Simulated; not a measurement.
# CF2O: harmonic frequencies at the relaxed geometry in Python

The task is harmonic frequencies at the relaxed geometry, for CF2O. SMILES: O=C(F)F.

All numbers are computed with an electronic-structure code, driven from Python. Level of theory: B3LYP/6-31G*.

## Step 1: The system

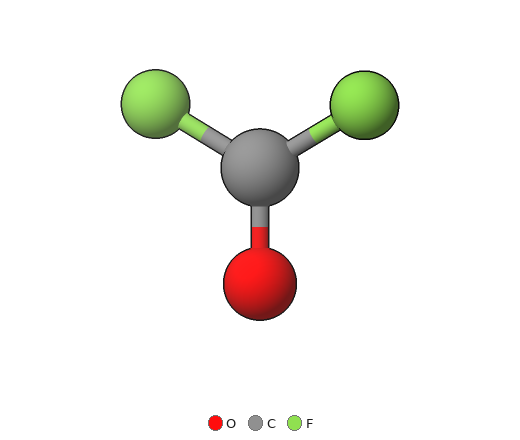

The structure that the script starts from, seen from a chosen angle (oxygen red, carbon grey, fluorine green).

No structure file is read: the coordinates are typed or built in the script.

## Step 2: Script

Contents of freq.py:

```python
"""Harmonic frequencies of CF2O at its relaxed geometry."""

import itertools

import dft as az
from ase import Atoms
from ase.data import atomic_numbers, covalent_radii
from ase.thermochemistry import IdealGasThermo
import numpy as np
from rdkit import Chem
from rdkit.Chem import AllChem


def main() -> None:
    # a force-field geometry from the SMILES
    rd = Chem.AddHs(Chem.MolFromSmiles("O=C(F)F"))
    AllChem.EmbedMolecule(rd, randomSeed=126)
    AllChem.UFFOptimizeMolecule(rd)
    molecule = az.Crystal.molecule()
    for atom, xyz in zip(rd.GetAtoms(), rd.GetConformer().GetPositions()):
        molecule = molecule.atom(atom.GetSymbol(), xyz.round(5).tolist())

    calculation = (
        molecule.calculation()
        .basis(gaussian="6-31G*")  # atom-centred Gaussian functions
        .functional("B3LYP")
        .scf(lower_state_search="standard")
    )
    symbols = [site.symbol for site in molecule.cartesian_sites]
    start = np.array([site.position_ang for site in molecule.cartesian_sites], dtype=float)
    summary = calculation.relax(force_tolerance=0.003, max_steps=100).run(threads=1).report
    end = np.array(summary["positions_ang"])

    # pairs closer than 1.2 times the sum of covalent radii, before or after
    radius = [covalent_radii[atomic_numbers[s]] for s in symbols]
    span = lambda where, i, j: np.linalg.norm(where[i] - where[j])
    bonded = [(i, j) for i, j in itertools.combinations(range(len(symbols)), 2) if min(span(start, i, j), span(end, i, j)) < 1.2 * (radius[i] + radius[j])]
    print("pair        before    after (A)")
    for i, j in bonded:
        print(f"{symbols[i]}{i}-{symbols[j]}{j}".ljust(10), f"{span(start, i, j):8.4f} {span(end, i, j):8.4f}")
    for first, second in list(itertools.combinations(bonded, 2)):
        shared = set(first) & set(second)
        if shared and symbols[(j := shared.pop())] != "H":
            i, k = sorted((set(first) | set(second)) - {j})
            u, v = end[i] - end[j], end[k] - end[j]
            angle = np.degrees(np.arccos(np.clip(u @ v / np.linalg.norm(u) / np.linalg.norm(v), -1, 1)))
            print(f"final angle {symbols[i]}{i}-{symbols[j]}{j}-{symbols[k]}{k}: {angle:.2f} deg")

    # frequencies need a stationary point, so they are taken at the relaxed geometry
    minimum = az.Crystal.molecule()
    for symbol, place in zip(symbols, end):
        minimum = minimum.atom(symbol, place.tolist())
    vibrating = (
        minimum.calculation()
        .basis(gaussian="6-31G*")  # atom-centred Gaussian functions
        .functional("B3LYP")
        .scf(lower_state_search="standard")
        .phonons(temperatures=(200, 600, 100))
    )
    vib = vibrating.run(threads=1).report["vibrations"]
    sums = vib["harmonic_sums"]
    modes = [m["omega_inv_cm"] for m in sums["modes_at_gamma"] if m["rigid_motion"] == "no"]
    print("frequencies (1/cm):", " ".join(f"{w:.0f}" for w in modes))
    print("imaginary modes:", sum(w < 0 for w in modes), " zero-point energy:", round(sums["zero_point_energy_ev"], 4), "eV")
    # rigid rotor and ideal gas, symmetry number taken as one
    gas = IdealGasThermo(vib_energies=[w / 8065.544 for w in modes if w > 0], geometry="linear" if len(modes) == 3 * len(symbols) - 5 else "nonlinear",
                         atoms=Atoms(symbols, positions=end), symmetrynumber=1, spin=0.0)
    print(f"H(298 K) - E = {gas.get_enthalpy(298.15, verbose=False):.4f} eV")
    print(f"S(298 K, 1 bar) = {96485.33 * gas.get_entropy(298.15, 1e5, verbose=False):.1f} J/(mol K) with symmetry number 1")


if __name__ == "__main__":
    main()
```

## Step 3: What the engine is handed

The engine receives this input (first run):

```yaml
crystal:
  periodic: [false, false, false]
  atoms:
    - { symbol: O, position_ang: [-0.18932, 1.23612, -0.09252] }
    - { symbol: C, position_ang: [-0.00521, 0.03401, -0.00255] }
    - { symbol: F, position_ang: [-1.06477, -0.81106, 0.07396] }
    - { symbol: F, position_ang: [1.25931, -0.45907, 0.0211] }
basis:
  gaussian:
    orbitals: "6-31G*"
hamiltonian:
  xc: b3lyp
scf:
  lower_state_search: standard
relax:
  f_tol: 0.003
  max_steps: 100
```

## Step 4: Running it

Command:

```console
$ python freq.py
```

Log:

```text
pair        before    after (A)
O0-C1        1.2195   1.1803
C1-F2        1.3574   1.3223
C1-F3        1.3575   1.3223
final angle O0-C1-F2: 126.09 deg
final angle O0-C1-F3: 126.09 deg
final angle F2-C1-F3: 107.83 deg
frequencies (1/cm): 571 613 764 977 1282 1995
imaginary modes: 0  zero-point energy: 0.3845 eV
H(298 K) - E = 0.5001 eV
S(298 K, 1 bar) = 265.0 J/(mol K) with symmetry number 1
```

It took 9.7 s on 1 thread of Intel Xeon 6975P-C (Granite Rapids), shared host; peak memory 0.29 GiB.

## Step 5: What changed from run to run

The engine's inputs for the other runs:

Run 2, against run 1:

```diff
@@ -4,4 +4,4 @@
-    - { symbol: O, position_ang: [-0.18932, 1.23612, -0.09252] }
-    - { symbol: C, position_ang: [-0.00521, 0.03401, -0.00255] }
-    - { symbol: F, position_ang: [-1.06477, -0.81106, 0.07396] }
-    - { symbol: F, position_ang: [1.25931, -0.45907, 0.0211] }
+    - { symbol: O, position_ang: [-0.19244173164248146, 1.2565123294490157, -0.09402616808354144] }
+    - { symbol: C, position_ang: [-0.014245690105685981, 0.09302984503727092, -0.006963606835275606] }
+    - { symbol: F, position_ang: [-0.9529450313568834, -0.8347525531579988, 0.07451490463915744] }
+    - { symbol: F, position_ang: [1.1596424531050509, -0.5147896213282875, 0.026464870279659592] }
@@ -15,3 +15,5 @@
-relax:
-  f_tol: 0.003
-  max_steps: 100
+phonons:
+  temperatures:
+    t_min: 200.0
+    t_max: 600.0
+    t_step: 100.0
```

## Step 6: What each run gave

The 2 runs, in the order started:

| run | kind of run | energy from run 1 (eV) | SCF cycles in all | CPU time (s) |
| --- | --- | --- | --- | --- |
| 1 | relaxation | 0.0000 | 56 | 4.6 |
| 2 | phonons | 0.0000 | 65 | 4.5 |

## Step 7: How the relaxation of run 1 went

Relaxation path:

| step | energy from step 1 (eV) | largest force component (eV/Å) |
| --- | --- | --- |
| 1 | 0.0000 | 3.8165 |
| 2 | -0.3065 | 1.1949 |
| 3 | -0.3791 | 0.2684 |
| 4 | -0.3806 | 0.1049 |
| 5 | -0.3809 | 0.0031 |
| 6 | -0.3809 | 0.0021 |

Step 1 is the start.

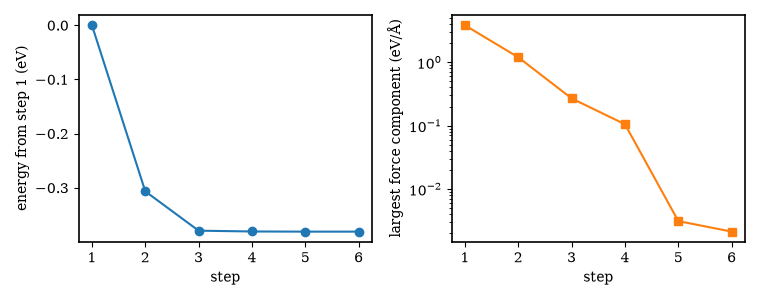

Energy and largest force along the relaxation.

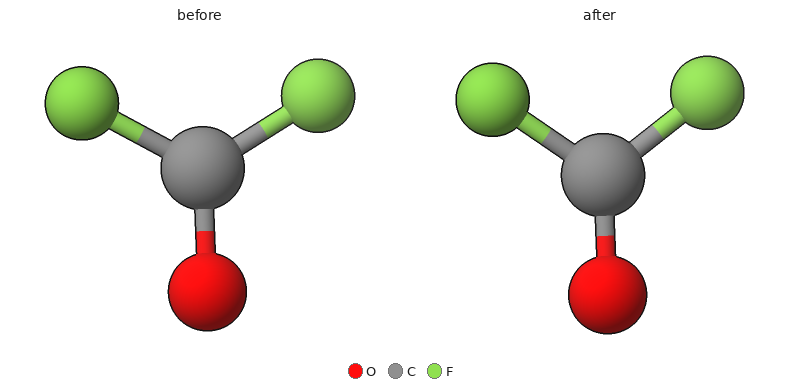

The structure before (left) and after (right) the relaxation, drawn at the same scale.

Before: Bond lengths: O1–C2 1.219 Å, C2–F3 1.357 Å, C2–F4 1.357 Å. Angles: O1–C2–F3 120.0°, O1–C2–F4 120.0°, F3–C2–F4 120.0°.

After: Bond lengths: O1–C2 1.180 Å, C2–F3 1.322 Å, C2–F4 1.322 Å. Angles: O1–C2–F3 126.1°, O1–C2–F4 126.1°, F3–C2–F4 107.8°.

## Step 8: Vibrations

Frequencies (cm⁻¹; negative: imaginary): 571, 613, 764, 977, 1282, 1995.

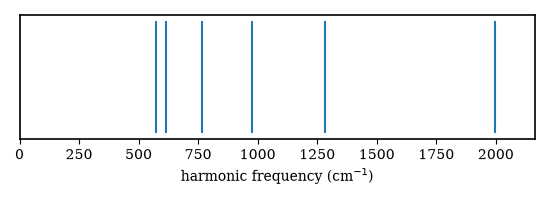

The harmonic frequencies as lines of equal height (no intensities).

## Step 9: Outcome

| quantity | value |
| --- | --- |
| runs compared | 2 |
| moves of the relaxation of run 1 | 5 |
| energy gained in run 1 | 0.381 eV |
| last largest force component of run 1 | 0.0021 eV/Å |
| highest frequency | 1995 cm⁻¹ |
| imaginary modes | 0 |
| zero-point energy | 0.384 eV |

What this shows: Run 1: The relaxation took 5 moves; the largest shift is 0.114 Å. All frequencies are real, so the geometry is a minimum. The values are harmonic; measured fundamentals also hold anharmonic shifts, mostly downward for stretches. Caveats:
- The frequencies are harmonic and unscaled, in a modest basis.
- b3lyp holds the VWN-RPA fit, as in Gaussian; the form of ORCA and Turbomole is b3lyp5.
- The entropy takes a symmetry number of 1; a symmetric molecule's is lower by R ln(sigma).
